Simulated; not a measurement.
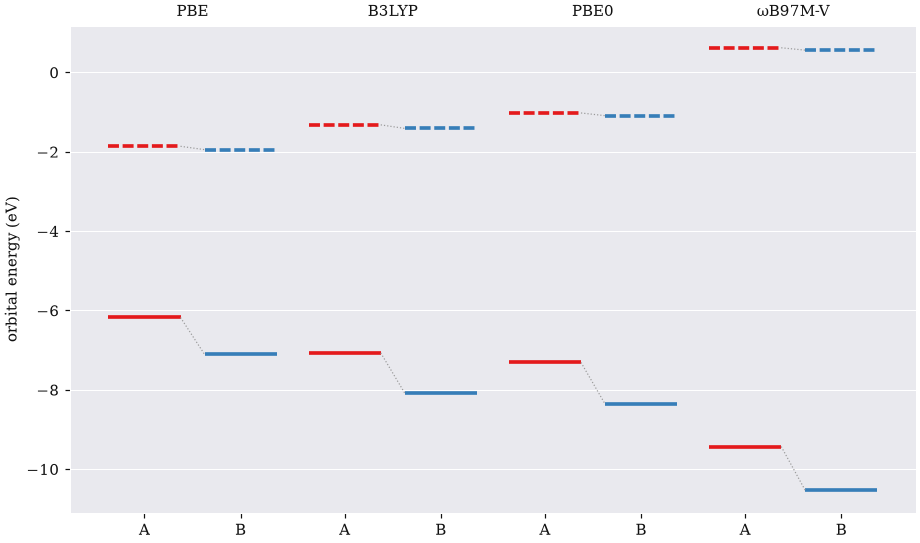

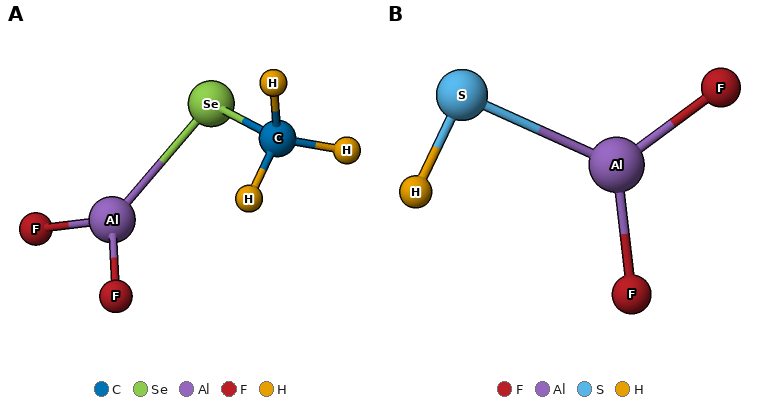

One change: A, CH₃AlF₂Se (SMILES C[Se][Al]([F])[F]), becomes B, AlHSF₂ (SMILES [F][Al]([F])[SH]). CH₃Se (bound through Se) on Al is replaced by SH. HOMO (solid) and LUMO (dashed) computed in def2-TZVPP at PBE0-D4/def2-TZVP geometries, both minima by their frequencies, gas phase. Empty levels above zero depend strongly on the basis.

Q: What does the change do to HOMO and LUMO?

A: PBE: the HOMO falls by 0.93 eV, the LUMO falls by 0.08 eV, and the separation goes from 4.32 to 5.16 eV. B3LYP: the HOMO falls by 1.01 eV, the LUMO falls by 0.09 eV, and the separation goes from 5.75 to 6.67 eV. PBE0: the HOMO falls by 1.05 eV, the LUMO falls by 0.07 eV, and the separation goes from 6.29 to 7.27 eV. ωB97M-V: the HOMO falls by 1.11 eV, the LUMO falls by 0.06 eV, and the separation goes from 10.05 to 11.10 eV.

Q: Do the functionals agree on the effect?

A: They agree on the direction for both levels; the HOMO shift lies between −1.11 and −0.93 eV and the LUMO shift between −0.09 and −0.06 eV, while the separations themselves differ by up to 5.9 eV between functionals.

Known limits of this run: one conformer of each flexible molecule.
